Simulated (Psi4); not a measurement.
Polarizability calculation, with input and output: AuBr

AuBr, computed with PBE/def2-TZVP, RKS, core potentials def2 (Psi4 1.11).

The geometry comes from this level: PBE0-D4/def2-TZVP.

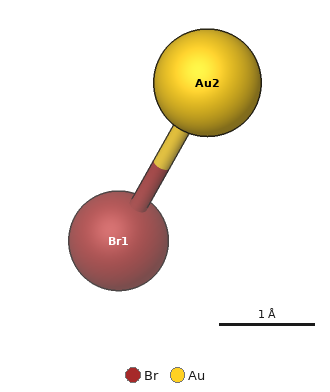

The input geometry (ball-and-stick view, seen at an oblique angle; atoms are numbered from 1 in the order of the input). Sticks mark near contacts. Bond lengths as drawn: Au–Br 2.35 Å.

Key numbers

| quantity | value |
| --- | --- |
| outcome | converged |
| total energy | −2709.569117 hartree |
| basis functions | 88 |
| HOMO | −6.52 eV |
| LUMO | −4.67 eV |
| dipole moment | 2.88 D |
| hardware | 1 thread of Intel Xeon (Granite Rapids), 16 GiB of memory available, shared host |
| wall time | 9.3 s |
| peak memory | 0.58 GiB |

Input (run.py)
```python
import psi4

psi4.set_memory('1600 MB')
psi4.set_num_threads(1)
psi4.set_output_file('psi4.out', False)

geom = psi4.geometry("""
0 1
Br     1.015100    -0.384900     0.506300
Au    -0.985700     0.324700    -0.502200
symmetry c1
""")

options = {'puream': True, 'scf_type': 'pk', 'dft_radial_points': 99, 'dft_spherical_points': 590, 'd_convergence': 1e-06, 'e_convergence': 1e-06}
psi4.set_options(options)

energy_value, wavefunction = psi4.properties("pbe/def2-TZVP", properties=['dipole_polarizabilities'], return_wfn=True)
print(f'pbe/def2-TZVP energy: {energy_value:.10f} Eh')
for k, v in sorted(psi4.core.scalar_variables().items()):
    print(f'{k:45s} {v:18.10f}')
```

Launch command:
```bash
python run.py
```

Output
```
Psi4 1.11 release

   => Loading Basis Set <=

    Name: DEF2-TZVP
    Role: ORBITAL
    Keyword: BASIS

    !!!  WARNING: ECP capability is in beta. Please check occupations closely.  !!!

         ---------------------------------------------------------
                                   SCF
                              RKS Reference
                        1 Threads,   1525 MiB Core
         ---------------------------------------------------------

  ==> Geometry <==

    Molecular point group: c1
    Full point group: C_inf_v

    Geometry (in Angstrom), charge = 0, multiplicity = 1:

       Center              X                  Y                   Z               Mass
    ------------   -----------------  -----------------  -----------------  -----------------
         BR          -0.000000000000     0.000000000000     1.677968292040    78.918337600000
         AU           0.000000000000    -0.000000000000    -0.672309361770   196.966568790000

  Running in c1 symmetry.

  Rotational constants: A = ************  B =      0.05416  C =      0.05416 [cm^-1]
  Rotational constants: A = ************  B =   1623.81426  C =   1623.81426 [MHz]
  Nuclear repulsion =  149.728201059582119

  Charge       = 0
  Multiplicity = 1
  Electrons    = 54
  Nalpha       = 27
  Nbeta        = 27

  ==> Algorithm <==

  SCF Algorithm Type is PK.
  DIIS enabled.
  MOM disabled.
  Fractional occupation disabled.
  Guess Type is SAD.
  Energy threshold   = 1.00e-06
  Density threshold  = 1.00e-06
  Integral threshold = 1.00e-12

  ==> Primary Basis <==

  Basis Set: DEF2-TZVP
    Blend: DEF2-TZVP
    Number of shells: 30
    Number of basis functions: 88
    Number of Cartesian functions: 101
    Spherical Harmonics?: true
    Max angular momentum: 3

  Core potential: DEF2-TZVP
    Number of shells: 4
    Number of ECP primitives: 14
    Number of ECP core electrons: 60
    Max angular momentum: 3

  ==> DFT Potential <==

   => LibXC <=

    Version 7.1.2

   => Composite Functional: PBE <=

    PBE GGA Exchange-Correlation Functional

    Deriv               =              1
    GGA                 =           TRUE
    Meta                =          FALSE

    Exchange Hybrid     =          FALSE
    MP2 Hybrid          =          FALSE

   => Exchange Functionals <=

    1.0000     XC_GGA_X_PBE

   => Correlation Functionals <=

    1.0000     XC_GGA_C_PBE

   => LibXC Density Thresholds  <==

    XC_GGA_C_PBE:  1.00E-12
    XC_GGA_X_PBE:  1.00E-15

   => Molecular Quadrature <=

    Radial Scheme          =       TREUTLER
    Pruning Scheme         =           NONE
    Nuclear Scheme         =       TREUTLER

    Blocking Scheme        =         OCTREE
    BS radius alpha        =              1
    Pruning alpha          =              1
    Radial Points          =             99
    Spherical Points       =            590
    Total Points           =         109813
    Total Blocks           =            959
    Max Points             =            256
    Max Functions          =             87
    Weights Tolerance      =       1.00E-15

  ==> Integral Setup <==

  Using in-core PK algorithm.
   Calculation information:
      Number of atoms:                   2
      Number of AO shells:              30
      Number of primitives:             61
      Number of atomic orbitals:       101
      Number of basis functions:        88

      Integral cutoff                 1.00e-12
      Number of threads:                 1

  Performing in-core PK
  Using 15338972 doubles for integral storage.
  We computed 99306 shell quartets total.
  Whereas there are 108345 unique shell quartets.

  ==> DiskJK: Disk-Based J/K Matrices <==

    J tasked:                  Yes
    K tasked:                   No
    wK tasked:                  No
    Memory [MiB]:              926
    Schwarz Cutoff:          1E-12

  Cached 100.0% of DFT collocation blocks in 0.213 [GiB].

  Minimum eigenvalue in the overlap matrix is 1.2964219620E-02.
  Reciprocal condition number of the overlap matrix is 3.3745291476E-03.
    Using symmetric orthogonalization.

  ==> Pre-Iterations <==

  SCF Guess: Superposition of Atomic Densities via on-the-fly atomic UHF (no occupation information).

   -------------------------
    Irrep   Nso     Nmo
   -------------------------
     A         88      88
   -------------------------
    Total      88      88
   -------------------------

  ==> Iterations <==

                        Total Energy        Delta E     RMS |[F,P]|

   @RKS iter SAD: -2707.87833901382464   -2.70788e+03   0.00000e+00
   @RKS iter   1: -2709.10960259776039   -1.23126e+00   1.89679e-02 DIIS/ADIIS
   @RKS iter   2: -2706.92987516577932    2.17973e+00   2.89763e-02 DIIS/ADIIS
   @RKS iter   3: -2709.33737897969058   -2.40750e+00   7.48421e-03 DIIS/ADIIS
   @RKS iter   4: -2709.54487200593803   -2.07493e-01   2.83565e-03 DIIS/ADIIS
   @RKS iter   5: -2709.55756641603648   -1.26944e-02   1.88606e-03 DIIS/ADIIS
   @RKS iter   6: -2709.56902399233195   -1.14576e-02   1.71441e-04 DIIS/ADIIS
   @RKS iter   7: -2709.56909576293810   -7.17706e-05   6.05969e-05 DIIS
   @RKS iter   8: -2709.56911453660086   -1.87737e-05   1.86937e-05 DIIS
   @RKS iter   9: -2709.56911669118881   -2.15459e-06   2.97757e-06 DIIS
   @RKS iter  10: -2709.56911672822071   -3.70319e-08   1.91794e-07 DIIS
  Energy and wave function converged.

  ==> Post-Iterations <==

   Electrons on quadrature grid:
      Ntotal   =   53.9999992695 ; deviation = -7.305e-07

    Orbital Energies [Eh]
    ---------------------

    Doubly Occupied:

       1A   -481.011630     2A    -61.815913     3A    -55.730414
       4A    -55.726256     5A    -55.726256     6A     -8.410658
       7A     -6.288641     8A     -6.276055     9A     -6.276055
      10A     -4.029801    11A     -2.490016    12A     -2.486721
      13A     -2.486721    14A     -2.477469    15A     -2.477468
      16A     -2.258231    17A     -2.236966    18A     -2.236966
      19A     -0.696890    20A     -0.372873    21A     -0.321951
      22A     -0.321951    23A     -0.283959    24A     -0.283959
      25A     -0.265229    26A     -0.239752    27A     -0.239751

    Virtual:

      28A     -0.171506    29A     -0.021646    30A     -0.021646
      31A      0.024881    32A      0.093107    33A      0.202434
      34A      0.234091    35A      0.234091    36A      0.239049
      37A      0.240595    38A      0.240595    39A      0.262173
      40A      0.262173    41A      0.326823    42A      0.326823
      43A      0.370578    44A      0.370579    45A      0.419150
      46A      0.561991    47A      0.561991    48A      0.570312
      49A      0.929151    50A      1.134566    51A      1.210962
      52A      1.210962    53A      1.278734    54A      1.278734
      55A      1.325866    56A      1.325866    57A      1.383052
      58A      1.383052    59A      1.416254    60A      1.416254
      61A      1.444447    62A      1.457034    63A      1.457034
      64A      1.468694    65A      1.468694    66A      1.468767
      67A      1.468767    68A      1.517016    69A      1.517016
      70A      1.546275    71A      1.557028    72A      1.557028
      73A      1.570902    74A      1.778744    75A      1.778744
      76A      1.964149    77A      2.273051    78A      3.888235
      79A      3.888236    80A      3.934161    81A      3.934161
      82A      4.019561    83A      7.076563    84A     23.769044
      85A     23.769044    86A     27.404358    87A     43.717993
      88A    205.008938

    Final Occupation by Irrep:
              A
    DOCC [    27 ]
    NA   [    27 ]
    NB   [    27 ]

  @RKS Final Energy: -2709.56911672822071

   => Energetics <=

    Nuclear Repulsion Energy =            149.7282010595821191
    One-Electron Energy =               -4119.2136022361764844
    Two-Electron Energy =                1363.6937784273554826
    DFT Exchange-Correlation Energy =    -103.7774939789817807
    Empirical Dispersion Energy =           0.0000000000000000
    VV10 Nonlocal Energy =                  0.0000000000000000
    Total Energy =                      -2709.5691167282207061

Computation Completed

Properties will be evaluated at   0.000000,   0.000000,   0.000000 [a0]

Properties computed using the PBE density matrix

 Multipole Moments:

 ------------------------------------------------------------------------------------
     Multipole            Electronic (a.u.)      Nuclear  (a.u.)        Total (a.u.)
 ------------------------------------------------------------------------------------

 L = 1.  Multiply by 2.5417464519 to convert [e a0] to [Debye]
 Dipole X            :          0.0000002           -0.0000000            0.0000002
 Dipole Y            :          0.0000000            0.0000000            0.0000000
 Dipole Z            :        -87.9763976           86.8423874           -1.1340102
 Magnitude           :                                                    1.1340102

 ------------------------------------------------------------------------------------

         ---------------------------------------------------------
                       CPSCF Linear Response Solver
         ---------------------------------------------------------

   ==> Requested Responses <==

    Dipole polarizabilities

   ==> Coupled-Perturbed RKS Solver <==

    Maxiter             =         100
    Convergence         =   1.000E-06
    Number of equations =           3
   -----------------------------------------------------
     Iter   Residual RMS      Max RMS  Remain  Time [s]
   -----------------------------------------------------
    Guess      3.789e+00    4.325e+00       3         0
        1      1.074e+00    1.386e+00       3         1
        2      3.157e-01    5.967e-01       3         1
        3      7.887e-02    1.601e-01       3         2
        4      1.989e-02    4.733e-02       3         2
        5      4.336e-03    1.125e-02       3         3
        6      6.821e-04    1.914e-03       3         3
        7      7.377e-05    2.101e-04       3         4
        8      1.176e-05    3.174e-05       2         4
        9      1.344e-06    3.184e-06       1         5
       10      3.372e-07    1.632e-07       0         5
   -----------------------------------------------------

    Solver has converged.

   ==> Response Properties <==

    => Dipole polarizabilities <=

              X          Y          Z
    ----- ---------- ---------- ----------
      X     39.79491   -0.00000    0.00000
      Y     -0.00000   39.79490    0.00000
      Z      0.00000   -0.00001   72.19283

	total time  =          8 seconds =       0.13 minutes
```

Standard output
```
pbe/def2-TZVP energy: -2709.5691167282 Eh
CURRENT ENERGY                                  -2709.5691167282
CURRENT REFERENCE ENERGY                        -2709.5691167282
DD SOLVATION ENERGY                                 0.0000000000
DFT FUNCTIONAL TOTAL ENERGY                     -2709.5691167282
DFT TOTAL ENERGY                                -2709.5691167282
DFT VV10 ENERGY                                     0.0000000000
DFT XC ENERGY                                    -103.7774939790
DIPOLE POLARIZABILITY XX                           39.7949060247
DIPOLE POLARIZABILITY XY                           -0.0000000359
DIPOLE POLARIZABILITY XZ                            0.0000031448
DIPOLE POLARIZABILITY YX                           -0.0000000406
DIPOLE POLARIZABILITY YY                           39.7949040578
DIPOLE POLARIZABILITY YZ                            0.0000001392
DIPOLE POLARIZABILITY ZX                            0.0000027602
DIPOLE POLARIZABILITY ZY                           -0.0000079151
DIPOLE POLARIZABILITY ZZ                           72.1928325259
GRID ELECTRONS ALPHA                               26.9999996348
GRID ELECTRONS BETA                                26.9999996348
GRID ELECTRONS TOTAL                               53.9999992695
NUCLEAR REPULSION ENERGY                          149.7282010596
ONE-ELECTRON ENERGY                             -4119.2136022362
PCM POLARIZATION ENERGY                             0.0000000000
PE ENERGY                                           0.0000000000
SCF ITERATION ENERGY                            -2709.5691167282
SCF ITERATIONS                                     10.0000000000
SCF TOTAL ENERGY                                -2709.5691167282
TWO-ELECTRON ENERGY                              1363.6937784274
XC GRID RADIAL POINTS                              99.0000000000
XC GRID SPHERICAL POINTS                          590.0000000000
XC GRID TOTAL POINTS                           109813.0000000000
```

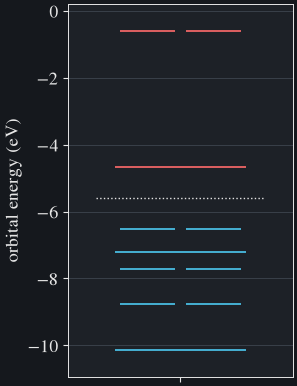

Orbital energies near the frontier; the dotted line parts filled from empty levels, and levels within 0.02 eV of each other stand side by side. Highest filled −6.52 eV, lowest empty −4.67 eV, 1.85 eV apart.
